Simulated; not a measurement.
# Geometry relaxation of ZnO (part 1 of 3)

System: ZnO (slab, 8 atoms in the cell).
Method: DFT, r2SCAN, plane waves, PAW, no spin polarisation.

Figures and captions count atoms from 1; the log counts them from 0 in places.

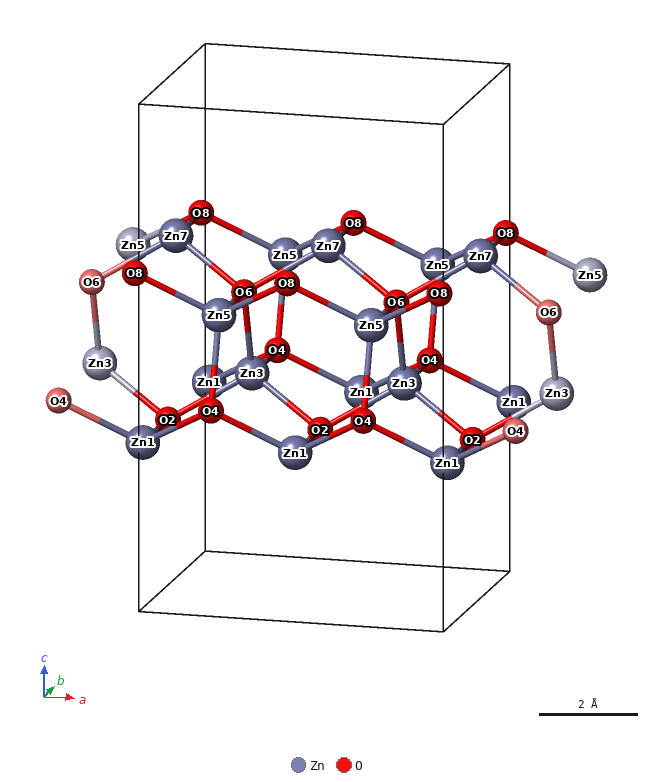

The input geometry (ball-and-stick view of the 2 × 1 repeat of the cell, with the vacuum cut short, seen slightly off an axis; neighbours outside the cell are drawn fainter; atoms are numbered from 1 in the order of the input). Near neighbours in the crystal (not all of them lie inside the picture): Zn has 3 O at 1.97 to 1.98 Å; O has 3 Zn at 1.97 to 1.98 Å; Zn has 4 O at 1.97 to 1.98 Å; O has 4 Zn at 1.97 to 1.98 Å.

Input file
```yaml
crystal:
  lattice:
    - [3.2350828836, 0.0, 0.0]
    - [0.0, 5.2117269185, 0.0]
    - [0.0, 0.0, 19.7356]
  atoms:
    - { symbol: Zn, position: [0.0, 0.060199925, 0.4053600611] }
    - { symbol: O, position: [0.0, 0.439800075, 0.4053600611] }
    - { symbol: Zn, position: [0.5, 0.560199925, 0.4526800309] }
    - { symbol: O, position: [0.5, 0.939800075, 0.4526800309] }
    - { symbol: Zn, position: [0.5, 0.060199925, 0.5473199691] }
    - { symbol: O, position: [0.5, 0.439800075, 0.5473199691] }
    - { symbol: Zn, position: [0.0, 0.560199925, 0.5946399389] }
    - { symbol: O, position: [0.0, 0.939800075, 0.5946399389] }
kpoints:
  mp_grid: { grid: [12, 8, 1] }
scf:
  occupations: { method: fermi_dirac, width: 0.02 }
  convergence: { dr2_threshold: 1.0e-11 }
hamiltonian:
  xc: r2scan
  pseudopotentials: { kind: paw }
output:
  forces: true
  stress: true
  eigenvalues: true
relax:
  f_tol: 0.01
  max_steps: 40
efield:
  axis: 3
  amplitude: 0
  dipole_correction: true
```

Run as:
```bash
dft run input.yaml --threads 3 --pin off --max-ram 8192MiB --backend cpu --events-out ev --progress --plain --runs-dir out
```

What the program printed
```
Engine: dft, x86_64-unknown-linux-gnu
Pseudopotentials: kind: paw
Pseudopotential: Zn, paw, valence charge 12, recommended cutoff 500 eV (meta_gga), Zn.paw
Pseudopotential: O, paw, valence charge 6, recommended cutoff 500 eV (meta_gga), O.paw
Functional definition: r2SCAN
  parameter k0 = 0.174
  parameter k1 = 0.065
  parameter a1 = 4.9479
  exchange = r2scan_x(k0 = k0, k1 = k1, a1 = a1)
  correlation = r2scan_c
Crystal: 8 atoms, lattice volume = 332.749 Å³
Basis set: ecut = 500 eV, 8411 PW (Γ), exchange–correlation on 96×160×576 points (64 copies of the dense FFT grid, shifted against one another)
Bands: 44, of which v1, the nominal top of the filled ones, is band 36 counted from 1 (35 counted from 0)
Symmetry: 2 space group operations
k-points: 35 of 96 (time reversal used)
Non-local potential: Zn, projectors of the file, l = 0: 2, l = 1: 2, l = 2: 3, l = 3: 1
Non-local potential: O, projectors of the file, l = 0: 2, l = 1: 2, l = 2: 1
PAW form: soft (Blöchl's): semilocal exchange-correlation on the pseudo side does not see the compensation charge
PAW frozen core: Zn, regenerated for the run's functional (the file was generated under x = pbe(κ = 0.804, μ = 0.2195149727645171), c = pbe(β = 0.06672455060314922))
PAW frozen core: O, regenerated for the run's functional (the file was generated under x = pbe(κ = 0.804, μ = 0.2195149727645171), c = pbe(β = 0.06672455060314922))
PAW one-centre angular grid: Zn, 590 points (default); XC on 261 of its mesh's 2673 points in the sphere
PAW one-centre angular grid: O, 302 points (default); XC on 160 Gauss nodes
Initial density: superposition of atomic densities (neutral atoms: chi_scale 0, normalization atom), corrected by the library's trained network
Initial wavefunctions: pseudopotential atomic-orbital guess
Functional: x = r2scan, c = r2scan; τ floored in thin density (d = 2e-4 eV/Å³)
SCF iter   1: F=—  HF=-15576.685110 eV  |F-HF|=—  |Δ(HF+E_count)|=         —  Δρ=1.19e-2  dr2=2.59e-1  dr2_τ=1.85e-1  ethr=1.77e-3  p=0.000 e·Å  D=5.41e-14 V/Å  ΔV_dip=-0.00 eV  dr2_dipole=1.77e-8  V_vac-E_F(+/−)=4.94/4.94 eV  ⟨swp⟩=9.4  Hψ=7680  notcnv=0  defer=2
efield: sawtooth ramp at fractional position 0.9500 (placed from the atoms, in the widest stretch of the axis that holds none; the zero of the levels goes with the place), width 0.1000; the density the first Hamiltonian is built on has a dipole p = 0.000 e·Å; the dipole correction subtracts the counter field D = 5.41e-14 V/Å, which shifts the + side's vacuum level by -0.00 eV against the − side's; the planar-averaged density in the ramp window peaks in size at 7.0e-6 e/Å³
preconditioner: auto → Resta (q_TF=auto, 2.114 Å⁻¹)  ε∞=3.1  [insulator: Δε(μ)=1.115 eV  Ē_g=11.889 eV  σ=0.020 eV  W_gap=1.00  n_scr=44 (ndim 8)  ℏωp=17.3 eV  f_vac=0.664  D(μ)=0.00/eV (n_scr^D=0)  ε∞_Penn≈3.1  vacuum switching on, ρ_ref=1.0e-2 e/Å³]
SCF iter   2: F=—  HF=-15576.702376 eV  |F-HF|=—  |Δ(HF+E_count)|=   1.73e-2  Δρ=2.30e-3  dr2=9.51e-3  dr2_τ=2.40e-3  ethr=3.59e-4  p=0.000 e·Å  D=2.43e-5 V/Å  ΔV_dip=-0.00 eV  dr2_dipole=9.82e-9  V_vac-E_F(+/−)=4.72/4.72 eV  ⟨swp⟩=2.6  Hψ=3170  notcnv=0  defer=102
SCF iter   3: F=—  HF=-15576.697789 eV  |F-HF|=—  |Δ(HF+E_count)|=   4.59e-3  Δρ=2.43e-3  dr2=9.27e-3  dr2_τ=3.19e-4  ethr=1.32e-5  p=0.000 e·Å  D=8.17e-6 V/Å  ΔV_dip=-0.00 eV  dr2_dipole=1.35e-9  V_vac-E_F(+/−)=4.74/4.74 eV  ⟨swp⟩=2.5  Hψ=2773  notcnv=0  defer=102
SCF iter   4: F=—  HF=-15576.697438 eV  |F-HF|=—  |Δ(HF+E_count)|=   3.50e-4  Δρ=1.01e-3  dr2=3.30e-3  dr2_τ=1.53e-4  ethr=1.29e-5  p=-0.000 e·Å  D=-6.15e-6 V/Å  ΔV_dip=0.00 eV  dr2_dipole=9.55e-10  V_vac-E_F(+/−)=4.73/4.73 eV  ⟨swp⟩=3.3  Hψ=2820  notcnv=0  defer=102
SCF iter   5: F=—  HF=-15576.696947 eV  |F-HF|=—  |Δ(HF+E_count)|=   4.91e-4  Δρ=1.55e-4  dr2=7.41e-5  dr2_τ=4.99e-6  ethr=4.59e-6  p=-0.000 e·Å  D=-4.85e-6 V/Å  ΔV_dip=0.00 eV  dr2_dipole=3.96e-10  V_vac-E_F(+/−)=4.71/4.71 eV  ⟨swp⟩=3.2  Hψ=2685  notcnv=0  defer=102
SCF iter   6: F=—  HF=-15576.697004 eV  |F-HF|=—  |Δ(HF+E_count)|=   5.63e-5  Δρ=8.24e-5  dr2=2.73e-5  dr2_τ=9.88e-7  ethr=1.03e-7  p=0.000 e·Å  D=2.63e-6 V/Å  ΔV_dip=-0.00 eV  dr2_dipole=7.65e-11  V_vac-E_F(+/−)=4.70/4.70 eV  ⟨swp⟩=2.6  Hψ=2808  notcnv=0  defer=102
SCF iter   7: F=—  HF=-15576.697002 eV  |F-HF|=—  |Δ(HF+E_count)|=   1.41e-6  Δρ=4.21e-5  dr2=5.46e-6  dr2_τ=4.04e-7  ethr=3.80e-8  p=0.000 e·Å  D=1.03e-6 V/Å  ΔV_dip=-0.00 eV  dr2_dipole=4.61e-11  V_vac-E_F(+/−)=4.70/4.70 eV  ⟨swp⟩=2.0  Hψ=2628  notcnv=0  defer=102
SCF iter   8: F=—  HF=-15576.697042 eV  |F-HF|=—  |Δ(HF+E_count)|=   3.93e-5  Δρ=9.76e-6  dr2=3.44e-7  dr2_τ=1.40e-8  ethr=7.58e-9  p=0.000 e·Å  D=4.01e-7 V/Å  ΔV_dip=-0.00 eV  dr2_dipole=1.83e-12  V_vac-E_F(+/−)=4.70/4.70 eV  ⟨swp⟩=2.0  Hψ=2722  notcnv=0  defer=102
SCF iter   9: F=—  HF=-15576.697042 eV  |F-HF|=—  |Δ(HF+E_count)|=   1.01e-7  Δρ=3.09e-6  dr2=2.63e-8  dr2_τ=1.67e-9  ethr=4.78e-10  p=0.000 e·Å  D=1.67e-7 V/Å  ΔV_dip=-0.00 eV  dr2_dipole=1.02e-12  V_vac-E_F(+/−)=4.70/4.70 eV  ⟨swp⟩=2.0  Hψ=2672  notcnv=0  defer=102
SCF iter  10: F=—  HF=-15576.697042 eV  |F-HF|=—  |Δ(HF+E_count)|=   9.60e-9  Δρ=1.58e-6  dr2=7.59e-9  dr2_τ=4.36e-10  ethr=3.66e-11  p=-0.000 e·Å  D=-4.92e-9 V/Å  ΔV_dip=0.00 eV  dr2_dipole=2.29e-14  V_vac-E_F(+/−)=4.70/4.70 eV  ⟨swp⟩=2.0  Hψ=2628  notcnv=0  defer=102
SCF iter  11: F=—  HF=-15576.697042 eV  |F-HF|=—  |Δ(HF+E_count)|=   1.23e-9  Δρ=4.21e-7  dr2=7.83e-10  dr2_τ=2.36e-11  ethr=1.05e-11  p=-0.000 e·Å  D=-2.32e-8 V/Å  ΔV_dip=0.00 eV  dr2_dipole=9.88e-15  V_vac-E_F(+/−)=4.70/4.70 eV  ⟨swp⟩=2.0  Hψ=2558  notcnv=0  defer=102
SCF iter  12: F=—  HF=-15576.697042 eV  |F-HF|=—  |Δ(HF+E_count)|=   1.97e-9  Δρ=3.77e-7  dr2=3.98e-10  dr2_τ=1.28e-11  ethr=1.09e-12  p=0.000 e·Å  D=1.95e-8 V/Å  ΔV_dip=-0.00 eV  dr2_dipole=4.97e-15  V_vac-E_F(+/−)=4.70/4.70 eV  ⟨swp⟩=2.0  Hψ=2628  notcnv=0  defer=102
SCF iter  13: F=—  HF=-15576.697042 eV  |F-HF|=—  |Δ(HF+E_count)|=  2.35e-10  Δρ=5.73e-8  dr2=1.15e-11  dr2_τ=6.41e-13  ethr=1.00e-12  p=0.000 e·Å  D=8.16e-9 V/Å  ΔV_dip=-0.00 eV  dr2_dipole=1.61e-15  V_vac-E_F(+/−)=4.70/4.70 eV  ⟨swp⟩=2.0  Hψ=2558  notcnv=0  defer=102
SCF iter  14: F=-15576.697042 eV  HF=-15576.697042 eV  |F-HF|=1.13e-10  |Δ(HF+E_count)|=  1.78e-10  Δρ=1.93e-8  dr2=1.54e-12  dr2_τ=8.33e-14  ethr=1.00e-12  p=-0.000 e·Å  D=-8.76e-9 V/Å  ΔV_dip=0.00 eV  dr2_dipole=2.10e-15  V_vac-E_F(+/−)=4.70/4.70 eV  ⟨swp⟩=15.1  Hψ=9249  notcnv=0
SCF 1 converged in 14 iterations: F = -15576.697042 eV  dr2 = 1.54e-12
  greatest PAW one-centre occupation: 0.988 electrons in one spin orbital (limit 2), on the Zn atom at site 0 (counted from 0), in its partial waves of l = 2
relax step   1: F+E_penalty+E_count = -15576.69704167 eV  Δ(F+E_penalty+E_count) = +0.000e0 eV  max|allowed force component| = 1.327e0 eV/Å  Δτ_max = 0.0000 Å  (14 SCF iters, accepted)
Initial density: handed on by an earlier stage of this run
Initial wavefunctions: those handed on with the density
iter 1 solved again at ethr=1.48e-4 eV; its pass at ethr=3.10e-3 eV (dr2=1.06e-1 eV) is discarded
SCF iter   1: F=—  HF=-15576.836096 eV  |F-HF|=—  |Δ(HF+E_count)|=         —  Δρ=8.94e-3  dr2=1.07e-1  dr2_τ=5.19e-1  ethr=1.48e-4  p=-0.000 e·Å  D=-8.76e-9 V/Å  ΔV_dip=0.00 eV  dr2_dipole=6.87e-13  V_vac-E_F(+/−)=4.52/4.52 eV  ⟨swp⟩=1.8  Hψ=6467  notcnv=0  defer=88
efield: sawtooth ramp at fractional position 0.9500 (handed on by an earlier solve), width 0.1000; the density the first Hamiltonian is built on has a dipole p = -0.000 e·Å; the dipole correction subtracts the counter field D = -8.76e-9 V/Å, which shifts the + side's vacuum level by +0.00 eV against the − side's; the planar-averaged density in the ramp window peaks in size at 2.4e-6 e/Å³
preconditioner: auto → Resta (q_TF=auto, 2.114 Å⁻¹)  ε∞=3.1  [insulator: Δε(μ)=1.290 eV  Ē_g=11.851 eV  σ=0.020 eV  W_gap=1.00  n_scr=44 (ndim 8)  ℏωp=17.3 eV  f_vac=0.679  D(μ)=0.00/eV (n_scr^D=0)  ε∞_Penn≈3.1  vacuum switching on, ρ_ref=1.0e-2 e/Å³]
SCF iter   2: F=—  HF=-15577.159571 eV  |F-HF|=—  |Δ(HF+E_count)|=   3.23e-1  Δρ=4.10e-3  dr2=4.15e-2  dr2_τ=1.45e-3  ethr=1.48e-4  p=0.000 e·Å  D=1.51e-7 V/Å  ΔV_dip=-0.00 eV  dr2_dipole=4.76e-15  V_vac-E_F(+/−)=4.59/4.59 eV  ⟨swp⟩=3.4  Hψ=3069  notcnv=0  defer=88
SCF iter   3: F=—  HF=-15577.158945 eV  |F-HF|=—  |Δ(HF+E_count)|=   6.26e-4  Δρ=1.93e-3  dr2=1.05e-2  dr2_τ=4.19e-4  ethr=5.76e-5  p=0.000 e·Å  D=1.36e-7 V/Å  ΔV_dip=-0.00 eV  dr2_dipole=2.13e-13  V_vac-E_F(+/−)=4.71/4.71 eV  ⟨swp⟩=2.5  Hψ=2706  notcnv=0  defer=90
SCF iter   4: F=—  HF=-15577.160227 eV  |F-HF|=—  |Δ(HF+E_count)|=   1.28e-3  Δρ=1.11e-3  dr2=3.58e-3  dr2_τ=4.43e-4  ethr=1.46e-5  p=-0.000 e·Å  D=-6.18e-8 V/Å  ΔV_dip=0.00 eV  dr2_dipole=2.45e-13  V_vac-E_F(+/−)=4.84/4.84 eV  ⟨swp⟩=2.3  Hψ=2929  notcnv=0  defer=90
SCF iter   5: F=—  HF=-15577.159811 eV  |F-HF|=—  |Δ(HF+E_count)|=   4.16e-4  Δρ=2.84e-4  dr2=2.81e-4  dr2_τ=2.87e-5  ethr=4.97e-6  p=0.000 e·Å  D=2.52e-8 V/Å  ΔV_dip=-0.00 eV  dr2_dipole=4.62e-14  V_vac-E_F(+/−)=4.84/4.84 eV  ⟨swp⟩=2.1  Hψ=3091  notcnv=0  defer=93
SCF iter   6: F=—  HF=-15577.159876 eV  |F-HF|=—  |Δ(HF+E_count)|=   6.54e-5  Δρ=1.10e-4  dr2=4.22e-5  dr2_τ=3.12e-6  ethr=3.90e-7  p=-0.000 e·Å  D=-9.89e-9 V/Å  ΔV_dip=0.00 eV  dr2_dipole=3.67e-17  V_vac-E_F(+/−)=4.86/4.86 eV  ⟨swp⟩=2.0  Hψ=2790  notcnv=0  defer=93
SCF iter   7: F=—  HF=-15577.159918 eV  |F-HF|=—  |Δ(HF+E_count)|=   4.17e-5  Δρ=4.13e-5  dr2=5.30e-6  dr2_τ=4.70e-7  ethr=5.87e-8  p=-0.000 e·Å  D=-2.14e-8 V/Å  ΔV_dip=0.00 eV  dr2_dipole=7.40e-16  V_vac-E_F(+/−)=4.87/4.87 eV  ⟨swp⟩=2.0  Hψ=2738  notcnv=0  defer=93
SCF iter   8: F=—  HF=-15577.159964 eV  |F-HF|=—  |Δ(HF+E_count)|=   4.55e-5  Δρ=2.99e-5  dr2=2.40e-6  dr2_τ=2.21e-7  ethr=7.36e-9  p=-0.000 e·Å  D=-1.77e-8 V/Å  ΔV_dip=0.00 eV  dr2_dipole=6.68e-15  V_vac-E_F(+/−)=4.87/4.87 eV  ⟨swp⟩=2.0  Hψ=2715  notcnv=0  defer=93
SCF iter   9: F=—  HF=-15577.159964 eV  |F-HF|=—  |Δ(HF+E_count)|=   2.59e-7  Δρ=4.90e-6  dr2=8.82e-8  dr2_τ=3.34e-9  ethr=3.34e-9  p=-0.000 e·Å  D=-8.62e-10 V/Å  ΔV_dip=0.00 eV  dr2_dipole=3.35e-16  V_vac-E_F(+/−)=4.87/4.87 eV  ⟨swp⟩=2.0  Hψ=2664  notcnv=0  defer=93
SCF iter  10: F=—  HF=-15577.159964 eV  |F-HF|=—  |Δ(HF+E_count)|=   8.34e-8  Δρ=1.29e-6  dr2=5.91e-9  dr2_τ=1.92e-10  ethr=1.22e-10  p=0.000 e·Å  D=3.36e-9 V/Å  ΔV_dip=-0.00 eV  dr2_dipole=2.14e-16  V_vac-E_F(+/−)=4.87/4.87 eV  ⟨swp⟩=2.0  Hψ=2562  notcnv=0  defer=93
SCF iter  11: F=—  HF=-15577.159964 eV  |F-HF|=—  |Δ(HF+E_count)|=   1.15e-8  Δρ=7.53e-7  dr2=1.27e-9  dr2_τ=6.25e-11  ethr=8.21e-12  p=-0.000 e·Å  D=-4.11e-9 V/Å  ΔV_dip=0.00 eV  dr2_dipole=1.34e-15  V_vac-E_F(+/−)=4.87/4.87 eV  ⟨swp⟩=2.0  Hψ=2652  notcnv=0  defer=93
SCF iter  12: F=—  HF=-15577.159964 eV  |F-HF|=—  |Δ(HF+E_count)|=  4.73e-10  Δρ=3.65e-7  dr2=2.50e-10  dr2_τ=7.96e-12  ethr=1.77e-12  p=0.000 e·Å  D=3.24e-9 V/Å  ΔV_dip=-0.00 eV  dr2_dipole=4.98e-16  V_vac-E_F(+/−)=4.87/4.87 eV  ⟨swp⟩=2.0  Hψ=2597  notcnv=0  defer=93
SCF iter  13: F=—  HF=-15577.159964 eV  |F-HF|=—  |Δ(HF+E_count)|=  2.42e-10  Δρ=1.02e-7  dr2=2.41e-11  dr2_τ=1.05e-12  ethr=1.00e-12  p=0.000 e·Å  D=7.42e-10 V/Å  ΔV_dip=-0.00 eV  dr2_dipole=4.71e-18  V_vac-E_F(+/−)=4.87/4.87 eV  ⟨swp⟩=2.1  Hψ=2221  notcnv=0  defer=93
SCF iter  14: F=—  HF=-15577.159964 eV  |F-HF|=—  |Δ(HF+E_count)|=  1.26e-10  Δρ=7.14e-8  dr2=1.41e-11  dr2_τ=1.48e-12  ethr=1.00e-12  p=0.000 e·Å  D=9.54e-10 V/Å  ΔV_dip=-0.00 eV  dr2_dipole=2.86e-17  V_vac-E_F(+/−)=4.87/4.87 eV  ⟨swp⟩=15.9  Hψ=9488  notcnv=0
SCF iter  15: F=-15577.159964 eV  HF=-15577.159964 eV  |F-HF|=5.82e-11  |Δ(HF+E_count)|=  4.18e-11  Δρ=2.15e-8  dr2=9.96e-13  dr2_τ=1.54e-13  ethr=1.00e-12  p=0.000 e·Å  D=3.37e-10 V/Å  ΔV_dip=-0.00 eV  dr2_dipole=8.92e-20  V_vac-E_F(+/−)=4.87/4.87 eV  ⟨swp⟩=7.1  Hψ=8116  notcnv=0
SCF 2 converged in 15 iterations: F = -15577.159964 eV  dr2 = 9.96e-13
relax step   2: F+E_penalty+E_count = -15577.15996395 eV  Δ(F+E_penalty+E_count) = -4.629e-1 eV  max|allowed force component| = 9.127e-1 eV/Å  Δτ_max = 0.1568 Å  (15 SCF iters, accepted)
[... from here on the SCF iterations and repeated set-up lines of each step are left out, up to the last step ...]
SCF 3 converged in 15 iterations: F = -15577.446646 eV  dr2 = 3.27e-12
relax step   3: F+E_penalty+E_count = -15577.44664589 eV  Δ(F+E_penalty+E_count) = -2.867e-1 eV  max|allowed force component| = 7.342e-1 eV/Å  Δτ_max = 0.1774 Å  (15 SCF iters, accepted)
SCF 4 converged in 13 iterations: F = -15577.516933 eV  dr2 = 1.19e-12
relax step   4: F+E_penalty+E_count = -15577.51693347 eV  Δ(F+E_penalty+E_count) = -7.029e-2 eV  max|allowed force component| = 2.101e-1 eV/Å  Δτ_max = 0.0806 Å  (13 SCF iters, accepted)
SCF 5 converged in 13 iterations: F = -15577.528446 eV  dr2 = 1.18e-12
relax step   5: F+E_penalty+E_count = -15577.52844625 eV  Δ(F+E_penalty+E_count) = -1.151e-2 eV  max|allowed force component| = 1.595e-1 eV/Å  Δτ_max = 0.0726 Å  (13 SCF iters, accepted)
SCF 6 converged in 12 iterations: F = -15577.536934 eV  dr2 = 6.48e-12
relax step   6: F+E_penalty+E_count = -15577.53693405 eV  Δ(F+E_penalty+E_count) = -8.488e-3 eV  max|allowed force component| = 3.636e-2 eV/Å  Δτ_max = 0.0451 Å  (12 SCF iters, accepted)
SCF 7 converged in 12 iterations: F = -15577.537562 eV  dr2 = 1.78e-12
relax step   7: F+E_penalty+E_count = -15577.53756173 eV  Δ(F+E_penalty+E_count) = -6.277e-4 eV  max|allowed force component| = 1.100e-2 eV/Å  Δτ_max = 0.0135 Å  (12 SCF iters, accepted)
```

The run behind this (8 atoms in its input) took 3.1 min of wall time on 3 threads of Intel Xeon 6975P-C (Granite Rapids), with a peak memory of 1.4 GiB. The host was shared, so the time is rough. The program was a development build.
